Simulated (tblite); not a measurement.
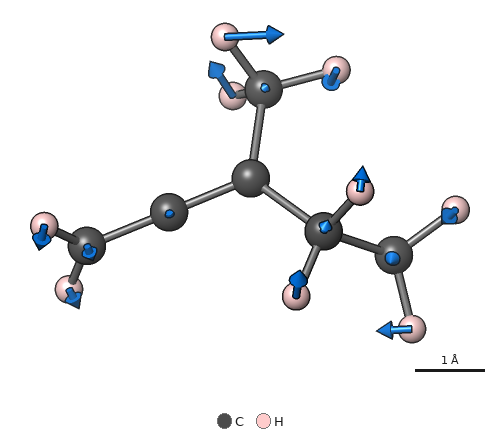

This is a relaxation of C₆H₉ (multiplicity 2). The starting structure is drawn; blue arrows show the displacements, at their true length. The two geometries are superimposed by the best rigid fit.

The picture is a ball-and-stick view, seen at a tilt.

The calculation used tblite, GFN2-xTB geometry optimisation, gas phase. 

### What did the optimiser do to the structure, and how much energy did it gain?

After 131 geometry steps the energy has fallen by 15.4 kcal/mol. The atom that moves furthest after the best rigid fit is an H atom (0.92 Å). By element the largest moves are H 0.92 Å, C 0.32 Å. Some distances before and after: C–C 1.477 → 1.537 Å, C–C 1.527 → 1.468 Å, C–H 1.117 → 1.074 Å, C–C 1.478 → 1.500 Å. Among the angles between lasting bonds that change: H–C–H 127.5° → 116.3°, C–C–C 125.4° → 115.8°, C–C–H 111.8° → 120.5°. Groups turn about C–C by about 50°, C–C by about 20°.

Time and hardware: the GFN2-xTB geometry optimisation behind this (15 atoms in its input) took 0.48 s on one thread of Arm Neoverse V2, with a peak memory of 0.18 GiB. The host was shared, so the time is rough.
